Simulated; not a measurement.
# BNH4 (triplet): trial inputs and their diagnosis at distance B1–H4 along a hydrogen transfer = 1.110 Å

2 inputs are run for BNH4 (triplet) as typed; the log has to tell whether the result can be used and what must change.

Computed with an electronic-structure code, Gaussian basis. Level: the settings change from run to run.

**1. The system**

The geometry derives from fragments relaxed apart (PBE0/def2-TZVP) and kept rigid, so it is no stationary point. A hydrogen atom is moved between rigid fragments.

6 atoms, charge 0, spin multiplicity 3.

Atoms are counted from 1 here; the program's logs count them from 0.

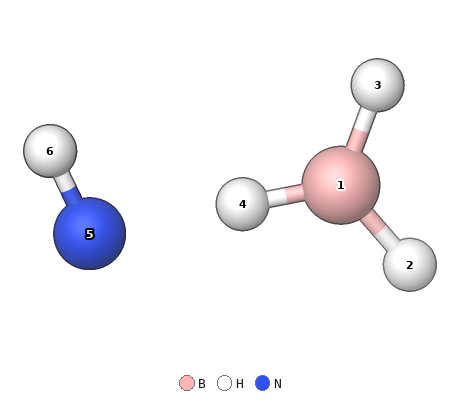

The geometry (boron pink, hydrogen white, nitrogen blue); atoms are numbered from 1 in the order of the file.

As a file:

```xyz
6
BH4N
B    -1.4835    0.0351    0.0000
H    -2.0802    1.0687    0.0000
H    -2.0802   -0.9985    0.0000
H    -0.3735    0.0351    0.0000
N     1.3545    0.0351    0.0000
H     1.6236   -0.9691    0.0000
```

**2. Attempt 1**

Input file in.yaml:

```yaml
crystal:
  periodic: [false, false, false]
  atoms:
    - {symbol: B, position_ang: [-1.483516, 0.035086, 0.000000]}
    - {symbol: H, position_ang: [-2.080249, 1.068657, 0.000000]}
    - {symbol: H, position_ang: [-2.080250, -0.998486, 0.000000]}
    - {symbol: H, position_ang: [-0.373516, 0.035086, 0.000000]}
    - {symbol: N, position_ang: [1.354484, 0.035086, 0.000000]}
    - {symbol: H, position_ang: [1.623566, -0.969141, 0.000000]}
basis:
  gaussian: {orbitals: cc-pVDZ}
magnetization: {spin_polarized: false, initial_magnetization: 2}
correlation: {method: sc_nevpt2, electrons: all, active_space: {window: {electrons: 4, orbitals: 4}, states: [{multiplicity: 3, weights: [1, 1]}], root: 2}}
scf: {lower_state_search: full}
```

Launch:

```bash
> dft run in.yaml --threads 1 --pin off --events-out ev --progress --plain --max-ram 2393MiB
```

Log:

```text
Error: the active space averages no state 2, counted from zero
```

Wall time 0.03 s (1 thread of Arm Neoverse N1, shared host).

Diagnosis: The run was refused. The root asked for lies beyond the states averaged. Fix: average more states or name a lower root.

**3. Attempt 2**

Input file in.yaml:

```yaml
crystal:
  periodic: [false, false, false]
  atoms:
    - {symbol: B, position_ang: [-1.483516, 0.035086, 0.000000]}
    - {symbol: H, position_ang: [-2.080249, 1.068657, 0.000000]}
    - {symbol: H, position_ang: [-2.080250, -0.998486, 0.000000]}
    - {symbol: H, position_ang: [-0.373516, 0.035086, 0.000000]}
    - {symbol: N, position_ang: [1.354484, 0.035086, 0.000000]}
    - {symbol: H, position_ang: [1.623566, -0.969141, 0.000000]}
basis:
  gaussian: {orbitals: def2-SVP}
magnetization: {spin_polarized: false, initial_magnetization: 2}
correlation: {method: mp4, electrons: outside_noble_gas}
accuracy: high
```

Same command.

Log:

```text
Error: YAML parse error: error: line 13 column 23: unknown variant `mp4`, expected one of mp2, rpa, ccsd, ccsd_t, bccd, bccd_t, ccsdt, ccsdt_q, ccsdt_q_b, ccsdtq, fci, sc_nevpt2, fic_nevpt4_sd, fic_mrcisd_q, fic_mrcisd_q_relaxed
  --> <input>:13:23
   |
11 |   gaussian: {orbitals: def2-SVP}
12 | magnetization: {spin_polarized: false, initial_magnetization: 2}
13 | correlation: {method: mp4, electrons: outside_noble_gas}
   |                       ^ unknown variant `mp4`, expected one of mp2, rpa, ccsd, ccsd_t, bccd, bccd_t, ccsdt, ccsdt_q, ccsdt_q_b, ccsdtq, fci, sc_nevpt2, fic_nevpt4_sd, fic_mrcisd_q, fic_mrcisd_q_relaxed
14 | accuracy: high
   |
```

Wall time 0.03 s (1 thread of Arm Neoverse N1, shared host).

What is wrong: The run was refused. The method's name isn't one that the program knows. Fix: name one from the list in the message.

**4. How the runs ended**

| attempt | level | ended | cause | time |
| --- | --- | --- | --- | --- |
| 1 | NEVPT2(4,4)/cc-pVDZ | refused | the root asked for lies beyond the states averaged | 0.03 s |
| 2 | 'mp4'/def2-SVP | refused | the method's name isn't one that the program knows | 0.03 s |

2 refused.
